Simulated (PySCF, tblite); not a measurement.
# C5H11ClGe: geometry, infrared bands and NMR shifts

Wanted: the infrared bands and NMR shifts of C5H11ClGe (`[CH3][Ge@H]([CH2]Cl)[CH]1CC1`), by calculation.

Computed with tblite 0.8.0 and PySCF 2.14.0, with density-fitted response routines of our own, on a single molecule in the gas phase. Atoms are numbered from 0 throughout.

### Step 1. Starting geometry

18 atoms, charge 0, multiplicity 1; geometry from: force field or distance geometry start.

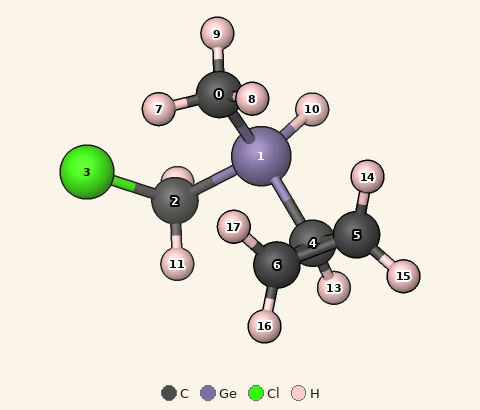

As it starts; carbon dark grey, germanium purple, chlorine green, hydrogen pink, atoms numbered.

### Step 2. Optimising the geometry with GFN2-xTB

The job: settings as JSON, then the geometry in Å.

```
{"job": {"kind": "relax", "xc": "GFN2-xTB", "basis": "xTB"}, "charge": 0, "multiplicity": 1}
C     -1.018200     1.598700    -0.062200
Ge    -0.658000    -0.116800    -0.874600
C     -1.855700    -1.411900    -0.028700
Cl    -2.870400    -0.638300     1.201500
C      1.126100    -0.678300    -0.333000
C      2.234900     0.314500    -0.204100
C      1.501200    -0.113200     1.025300
H     -1.554300     1.511500     0.916900
H     -0.099800     2.202700     0.118300
H     -1.724100     2.171000    -0.719200
H     -0.859900    -0.082400    -2.392700
H     -1.290100    -2.237800     0.454500
H     -2.497600    -1.891100    -0.810300
H      1.440900    -1.696700    -0.614400
H      2.086300     1.357500    -0.570200
H      3.288700    -0.047800    -0.312500
H      1.896900    -0.880500     1.708300
H      0.844400     0.645300     1.485300
```

On the command line:

```console
$ OMP_NUM_THREADS=1 python probes_run.py task.json out
```

The driver reads the jobs from task.json and runs them one after another.

What it wrote:

```text
step      E/eV     max force
  0    -618.36181    1.754
  1    -618.52282    0.653
  2    -618.58534    0.511
  3    -618.61029    0.458
  4    -618.64233    0.364
  5    -618.65513    0.305
  6    -618.67286    0.322
  7    -618.68375    0.288
  8    -618.69305    0.204
  9    -618.69934    0.202
 10    -618.70400    0.181
 11    -618.70713    0.164
 12    -618.71024    0.160
 13    -618.71443    0.153
 14    -618.71963    0.195
 15    -618.72477    0.175
 16    -618.72955    0.209
 17    -618.73451    0.218
 18    -618.73937    0.159
 19    -618.74319    0.133
 20    -618.74570    0.119
 21    -618.74767    0.109
 22    -618.74994    0.102
 23    -618.75252    0.118
 24    -618.75468    0.107
 25    -618.75602    0.078
 26    -618.75687    0.066
 27    -618.75762    0.065
 28    -618.75835    0.084
 29    -618.75901    0.082
 30    -618.75964    0.064
 31    -618.76037    0.068
 32    -618.76128    0.071
 33    -618.76229    0.081
 34    -618.76320    0.065
 35    -618.76394    0.067
 36    -618.76464    0.067
 37    -618.76550    0.082
 38    -618.76656    0.099
 39    -618.76765    0.080
 40    -618.76855    0.062
 41    -618.76923    0.056
 42    -618.76982    0.066
 43    -618.77044    0.066
 44    -618.77102    0.049
 45    -618.77148    0.043
 46    -618.77182    0.048
 47    -618.77216    0.044
 48    -618.77256    0.053
 49    -618.77298    0.050
 50    -618.77338    0.049
 51    -618.77380    0.053
 52    -618.77432    0.057
 53    -618.77494    0.060
 54    -618.77551    0.057
 55    -618.77594    0.042
 56    -618.77627    0.043
 57    -618.77665    0.060
 58    -618.77716    0.057
 59    -618.77786    0.077
 60    -618.77879    0.071
 61    -618.77981    0.086
 62    -618.78083    0.088
 63    -618.78192    0.077
 64    -618.78329    0.121
 65    -618.78446    0.098
 66    -618.78674    0.083
 67    -618.78905    0.090
 68    -618.79104    0.100
 69    -618.79362    0.116
 70    -618.79531    0.145
 71    -618.79696    0.139
 72    -618.79904    0.133
 73    -618.80138    0.097
 74    -618.80268    0.092
 75    -618.80437    0.115
 76    -618.80564    0.093
 77    -618.80673    0.065
 78    -618.80777    0.060
 79    -618.80855    0.064
 80    -618.80922    0.066
 81    -618.81013    0.080
 82    -618.81159    0.099
 83    -618.81330    0.121
 84    -618.81377    0.160
 85    -618.81576    0.063
 86    -618.81633    0.052
 87    -618.81710    0.068
 88    -618.81750    0.063
 89    -618.81816    0.037
 90    -618.81847    0.043
 91    -618.81873    0.039
 92    -618.81913    0.062
 93    -618.81975    0.085
 94    -618.82043    0.093
 95    -618.82133    0.056
 96    -618.82187    0.040
 97    -618.82216    0.038
 98    -618.82254    0.052
 99    -618.82303    0.069
100    -618.82363    0.068
101    -618.82423    0.053
102    -618.82479    0.055
103    -618.82530    0.052
104    -618.82585    0.081
105    -618.82640    0.066
106    -618.82695    0.041
107    -618.82716    0.039
108    -618.82766    0.052
109    -618.82811    0.070
110    -618.82858    0.056
111    -618.82892    0.089
112    -618.82924    0.052
113    -618.82964    0.060
114    -618.83042    0.060
115    -618.83095    0.072
116    -618.83144    0.064
117    -618.83179    0.056
118    -618.83209    0.043
119    -618.83240    0.055
120    -618.83269    0.065
121    -618.83293    0.053
122    -618.83309    0.030
123    -618.83330    0.031
124    -618.83350    0.037
125    -618.83377    0.037
126    -618.83400    0.037
127    -618.83422    0.033
128    -618.83437    0.023
129    -618.83451    0.030
130    -618.83467    0.041
131    -618.83488    0.040
132    -618.83508    0.030
133    -618.83527    0.028
134    -618.83545    0.027
135    -618.83561    0.030
136    -618.83572    0.028
137    -618.83583    0.024
138    -618.83590    0.025
139    -618.83596    0.019
140    -618.83603    0.015
141    -618.83609    0.015
142    -618.83614    0.016
143    -618.83619    0.017
144    -618.83623    0.016
145    -618.83627    0.017
146    -618.83632    0.020
147    -618.83641    0.022
148    -618.83653    0.031
149    -618.83669    0.032
150    -618.83683    0.027
151    -618.83694    0.029
152    -618.83704    0.021
153    -618.83714    0.019
154    -618.83721    0.017
155    -618.83727    0.016
156    -618.83732    0.014
157    -618.83736    0.012
158    -618.83738    0.013
159    -618.83741    0.010
160    -618.83744    0.010
161    -618.83746    0.008
```

Along the way: (not every step is listed)

| step | energy from step 0 (eV) | largest force (eV/Å) |
| --- | --- | --- |
| 0 | 0.0000 | 1.7544 |
| 1 | -0.1610 | 0.6527 |
| 2 | -0.2235 | 0.5110 |
| 3 | -0.2485 | 0.4581 |
| 4 | -0.2805 | 0.3643 |
| 5 | -0.2933 | 0.3052 |
| 6 | -0.3111 | 0.3218 |
| 7 | -0.3219 | 0.2875 |
| 8 | -0.3312 | 0.2041 |
| 22 | -0.3881 | 0.1017 |
| 36 | -0.4028 | 0.0670 |
| 50 | -0.4116 | 0.0491 |
| 64 | -0.4215 | 0.1205 |
| 78 | -0.4460 | 0.0601 |
| 92 | -0.4573 | 0.0618 |
| 106 | -0.4651 | 0.0415 |
| 120 | -0.4709 | 0.0651 |
| 134 | -0.4736 | 0.0274 |
| 148 | -0.4747 | 0.0308 |
| 156 | -0.4755 | 0.0136 |
| 157 | -0.4755 | 0.0119 |
| 158 | -0.4756 | 0.0128 |
| 159 | -0.4756 | 0.0100 |
| 160 | -0.4756 | 0.0104 |
| 161 | -0.4756 | 0.0078 |

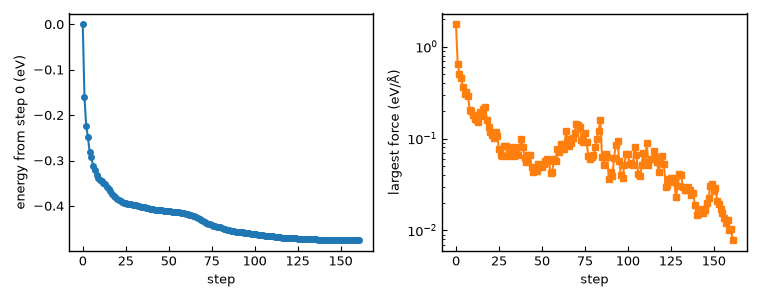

Energy and force, step by step.

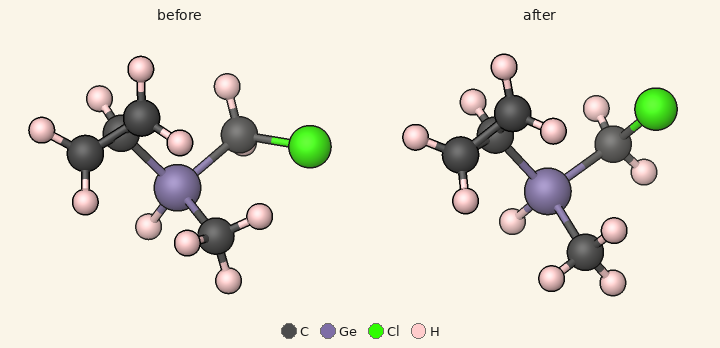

Before and after, at one scale.

Close pairs (by a distance rule), those that changed most:

| bond | before (Å) | after (Å) | change (Å) |
| --- | --- | --- | --- |
| Ge1–C2 | 1.956 | 1.999 | +0.042 |
| C0–Ge1 | 1.932 | 1.973 | +0.041 |
| C5–H15 | 1.120 | 1.080 | -0.039 |
| C0–H9 | 1.121 | 1.087 | -0.035 |
| C5–H14 | 1.115 | 1.081 | -0.035 |
| C0–H7 | 1.120 | 1.087 | -0.033 |
| C2–H12 | 1.119 | 1.087 | -0.032 |
| C0–H8 | 1.114 | 1.086 | -0.028 |

The next job starts from the end point, and lists it.

### Step 3. Infrared spectrum with GFN2-xTB

The job: settings as JSON, then the geometry in Å.

```
{"job": {"kind": "ir", "xc": "GFN2-xTB", "basis": "xTB"}, "charge": 0, "multiplicity": 1}
C     -1.131782     1.710366    -0.325628
Ge    -0.622541    -0.120985    -0.854232
C     -1.986112    -1.389888    -0.129370
Cl    -1.975386    -1.221203     1.639546
C      1.145381    -0.657034    -0.184122
C      2.249433     0.348666    -0.022147
C      1.594799    -0.231191     1.183905
H     -1.195435     1.785001     0.756717
H     -0.408196     2.439319    -0.679145
H     -2.102213     1.967445    -0.741165
H     -0.666289    -0.269810    -2.367592
H     -1.764326    -2.430703    -0.351181
H     -2.996263    -1.168610    -0.464789
H      1.458563    -1.647496    -0.492700
H      2.043626     1.381380    -0.265088
H      3.257377     0.041932    -0.260423
H      2.149570    -0.936974     1.784275
H      0.941033     0.406103     1.761481
```

What it wrote:

```text
mode    cm-1     km/mol
  1      -4.1      0.11
  2      43.5      1.29
  3      88.8      1.26
  4     111.0      0.00
  5     119.2      0.94
  6     144.3      0.27
  7     179.4      3.52
  8     260.3      5.15
  9     279.8     14.28
 10     505.3      1.87
 11     538.0      6.29
 12     584.8      8.66
 13     606.6     78.09
 14     646.9    154.52
 15     687.6     69.71
 16     720.9     32.98
 17     785.9    116.25
 18     806.5     32.56
 19     810.3     92.55
 20     838.1      6.13
 21     960.8      0.52
 22     987.9     16.47
 23    1015.3     15.31
 24    1065.4      1.50
 25    1072.9      1.20
 26    1076.7      7.29
 27    1104.3      0.91
 28    1154.0      0.24
 29    1156.0      2.24
 30    1227.5      4.77
 31    1319.6      7.56
 32    1325.6      7.31
 33    1416.5      3.32
 34    1439.8      0.10
 35    1452.3      0.98
 36    1459.2      0.39
 37    1484.8      0.44
 38    1869.8    539.90
 39    2986.3      8.07
 40    2988.6      6.26
 41    3016.9     20.01
 42    3019.9     26.77
 43    3021.3     20.25
 44    3023.6     21.35
 45    3068.7     23.37
 46    3074.0     12.50
 47    3078.8     26.45
 48    3093.8     68.92
```

Which atoms move in the most intense modes:

| cm⁻¹ | km/mol | atoms |
| --- | --- | --- |
| 607 | 78.1 | H10 55 %, H7 11 % |
| 647 | 154.5 | H10 72 %, C2 10 % |
| 688 | 69.7 | H12 29 %, H11 29 %, C2 20 % |
| 721 | 33.0 | C2 63 %, Cl3 21 % |
| 786 | 116.2 | H8 34 %, H9 29 %, C0 15 % |
| 810 | 92.5 | H7 30 %, H9 16 %, C0 13 %, H10 13 % |
| 1870 | 539.9 | H10 99 % |
| 3094 | 68.9 | H16 38 %, H15 26 %, H17 16 % |

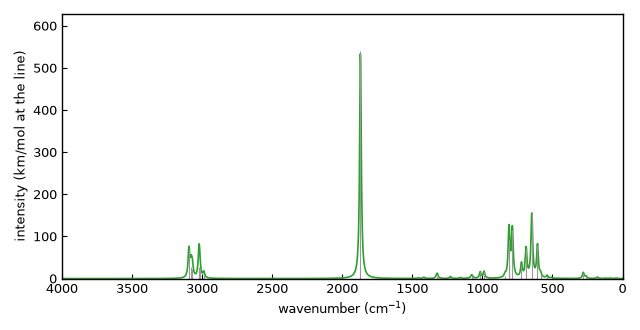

The infrared spectrum from these modes, unscaled. Lines are broadened to a width of 14 cm⁻¹ (Lorentzian).

### Step 4. Nuclear shieldings: PBE0/pcSseg-1

Settings changed since step 3:

```diff
@@ -1,2 +1,2 @@
-{"job": {"kind": "ir", "xc": "GFN2-xTB", "basis": "xTB"}, "charge": 0, "multiplicity": 1}
+{"job": {"kind": "nmr", "xc": "PBE0", "basis": "pcSseg-1"}, "charge": 0, "multiplicity": 1}
 C     -1.131782     1.710366    -0.325628
```

Level: GIAO PBE0/pcSseg-1 NMR shielding, non-relativistic, gas phase.

What it wrote:

```text
coarse grid: 66824 points
cycle   1  E = -2733.3248468651  dE = -4.845e-02  |g| = 9.330e-01  |ddm| = 3.799e+00
cycle   2  E = -2733.2885839795  dE =  3.626e-02  |g| = 9.852e-01  |ddm| = 1.100e+00
cycle   3  E = -2733.4104797359  dE = -1.219e-01  |g| = 9.468e-02  |ddm| = 6.974e-01
cycle   4  E = -2733.4120938679  dE = -1.614e-03  |g| = 3.283e-02  |ddm| = 1.054e-01
cycle   5  E = -2733.4123435947  dE = -2.497e-04  |g| = 8.029e-03  |ddm| = 3.257e-02
cycle   6  E = -2733.4123590664  dE = -1.547e-05  |g| = 1.658e-03  |ddm| = 8.735e-03
cycle   7  E = -2733.4123596100  dE = -5.436e-07  |g| = 5.032e-04  |ddm| = 1.799e-03
final grid: 139920 points
cycle   8  E = -2733.4123695728  dE = -4.592e-08  |g| = 5.654e-04  |ddm| = 2.065e-03
cycle   9  E = -2733.4123695290  dE =  4.380e-08  |g| = 7.135e-04  |ddm| = 1.071e-03
cycle  10  E = -2733.4123696487  dE = -1.197e-07  |g| = 4.595e-05  |ddm| = 5.906e-04
cycle  11  E = -2733.4123696492  dE = -5.148e-10  |g| = 1.028e-05  |ddm| = 4.559e-05
converged SCF energy = -2733.4123696492

GIAO shielding tensors (ppm)
atom      isotropic    diamagn.    paramagn.     s11        s22        s33       span
  0 C      198.638     250.743     -52.105    192.787    198.601    204.527     11.740
  1 Ge    1389.251    2753.915   -1364.663   1289.387   1399.902   1478.465    189.077
  2 C      151.198     251.385    -100.187    126.663    143.542    183.390     56.727
  3 Cl     942.470    1147.585    -205.114    857.759    882.538   1087.114    229.354
  4 C      188.421     252.019     -63.597    154.866    178.775    231.623     76.757
  5 C      186.100     254.037     -67.937    158.401    176.968    222.931     64.530
  6 C      183.410     250.748     -67.338    153.904    178.765    217.561     63.657
  7 H       31.178      30.612       0.566     25.850     29.817     37.867     12.017
  8 H       31.833      30.234       1.599     25.324     29.756     40.420     15.096
  9 H       31.676      28.990       2.686     25.962     27.904     41.162     15.200
 10 H       27.088      29.458      -2.370     20.513     21.345     39.406     18.893
 11 H       28.422      30.388      -1.967     22.701     27.224     35.340     12.639
 12 H       28.607      29.967      -1.360     22.379     27.330     36.111     13.731
 13 H       31.724      32.153      -0.429     23.857     28.001     43.315     19.457
 14 H       31.629      32.327      -0.698     23.933     30.841     40.114     16.181
 15 H       31.173      30.263       0.910     24.591     26.378     42.549     17.958
 16 H       30.933      30.206       0.727     25.268     25.821     41.711     16.443
 17 H       31.123      31.770      -0.646     24.667     30.162     38.541     13.873
```

Run time: 64 s. Hardware: 1 thread of Arm Neoverse N1, shared host; peak memory 1 GiB.

The references, computed at this level on geometries of the same kind, shield at (ppm): 1H TMS 31.72, 13C TMS 186.9, 73Ge GeMe4 1331, 35Cl HCl 950. Their shielding less the atom's gives the shift. The references are single molecules in the gas phase. Atoms listed in one row are averaged.

| atoms | environment | σ (ppm) | δ (ppm) |
| --- | --- | --- | --- |
| C2 | sp3 CH2 bonded to Cl and Ge | 151.2 | 35.7 |
| C6 | three-membered-ring carbon | 183.4 | 3.5 |
| C5 | three-membered-ring carbon | 186.1 | 0.8 |
| C4 | three-membered-ring carbon | 188.4 | -1.5 |
| C0 | methyl carbon bonded to Ge | 198.6 | -11.7 |
| H10 | hydrogen on a germanium bonded to 3 C | 27.09 | 4.63 |
| H11 | hydrogen on an sp3 CH2 bonded to Cl and Ge | 28.42 | 3.30 |
| H12 | hydrogen on an sp3 CH2 bonded to Cl and Ge | 28.61 | 3.11 |
| H16 | hydrogen on a three-membered-ring carbon | 30.93 | 0.78 |
| H17 | hydrogen on a three-membered-ring carbon | 31.12 | 0.59 |
| H15 | hydrogen on a three-membered-ring carbon | 31.17 | 0.54 |
| H7, H8, H9 | hydrogen on a methyl carbon bonded to Ge | 31.56 | 0.15 |
| H14 | hydrogen on a three-membered-ring carbon | 31.63 | 0.09 |
| H13 | hydrogen on a three-membered-ring carbon | 31.72 | -0.01 |
| Ge1 | germanium bonded to 3 C, H | 1389 | -58 |
| Cl3 | chlorine bonded to C | 942 | 7 |

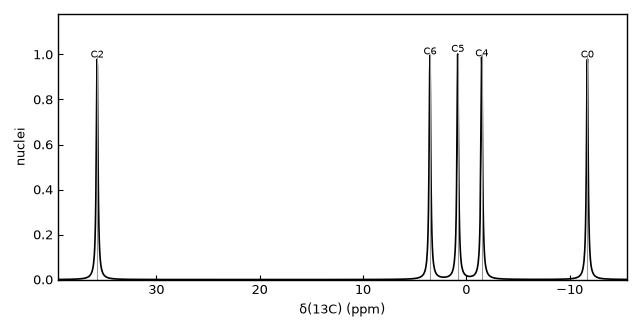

13C lines at the computed shifts, without couplings. Lines are broadened to a width of 0.19 ppm (Lorentzian).

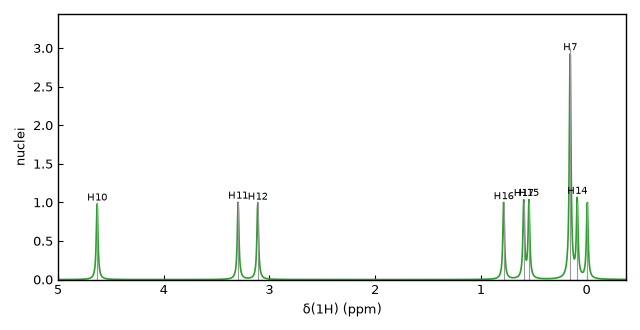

1H lines at the computed shifts, without couplings. Lines are broadened to a width of 0.02 ppm (Lorentzian).

Charges from the same density, by scheme (e):

| atoms | Mulliken | IAO | Hirshfeld | ESP fit |
| --- | --- | --- | --- | --- |
| C0 | -0.54 | -0.68 | -0.20 | -0.47 |
| Ge1 | 0.66 | 0.80 | 0.37 | 0.60 |
| C2 | -0.44 | -0.50 | -0.13 | -0.50 |
| Cl3 | -0.17 | -0.11 | -0.07 | -0.14 |
| C4 | -0.55 | -0.38 | -0.13 | -0.29 |
| C5 | -0.19 | -0.28 | -0.09 | -0.43 |
| C6 | -0.18 | -0.28 | -0.09 | -0.18 |

IAO charges:

C0 -0.68; Ge1 0.80; C2 -0.50; Cl3 -0.11; C4 -0.38; C5 -0.28; C6 -0.28; H7 0.16; H8 0.15; H9 0.16; H10 -0.11; H11 0.17; H12 0.17; H13 0.15; H14 0.14; H15 0.15; H16 0.15; H17 0.14

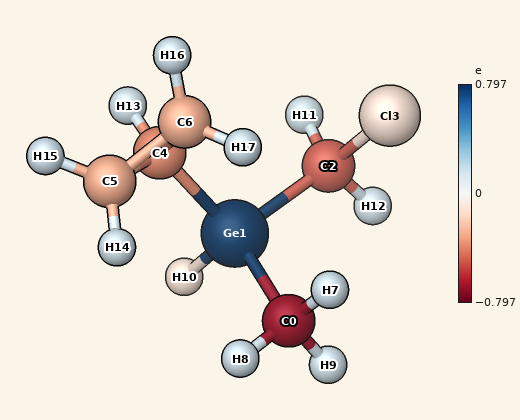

IAO charges, as colours on the atoms.

Mayer bond orders: C0–Ge1 1.02, Ge1–C2 0.88, C2–Cl3 0.94, Ge1–C4 0.89, C4–C5 0.94, C5–C6 0.98, C6–C4 0.93.

Ring of atoms C4, C5, C6: NICS(0) -44.3, NICS(1) -8.6, NICS(1)zz -24.6 ppm (means of both faces).

In rings of three or four atoms NICS is ruled by the nearby σ bonds, so it says little on aromaticity.

### Step 5. Outcome

```
                                                              quantity                                                      value
                             strongest single infrared mode (GFN2-xTB)                                      1870 cm⁻¹, 540 km/mol
                                          zero-point energy (GFN2-xTB)                                              88.2 kcal/mol
                                13C shifts against TMS (PBE0/pcSseg-1)                            35.7, 3.5, 0.8, -1.5, -11.7 ppm
1H shifts against TMS (PBE0/pcSseg-1, means over atoms taken as alike)  4.63, 3.30, 3.11, 0.78, 0.59, 0.54, 0.15, 0.09, -0.01 ppm
                             73Ge shifts against GeMe4 (PBE0/pcSseg-1)                                                    -58 ppm
                               35Cl shifts against HCl (PBE0/pcSseg-1)                                                      7 ppm
```

**Reading.** Over 161 steps the energy fell by 0.476 eV; of the close pairs, Ge1–C2 changed most, 1.956 to 1.999 Å. The lowest mode is slightly imaginary (4i cm⁻¹), a soft motion within the noise of the Hessian, so the minimum is not strictly shown. The strongest single mode, at 1870 cm⁻¹, moves mainly H10. Unscaled tight-binding wavenumbers are off by several per cent, some by more. Its intensities can rank the bands wrongly. C2 (sp3 CH2 bonded to Cl and Ge) lies farthest downfield among carbon, at 35.7 ppm; pulled downfield by the heteroatom. At PBE0/pcSseg-1: The widest tensor belongs to Cl3: span 229 ppm, with a paramagnetic part of -205 ppm. Spin-orbit coupling is left out, which matters for shieldings and couplings at and beside the heavy atoms.
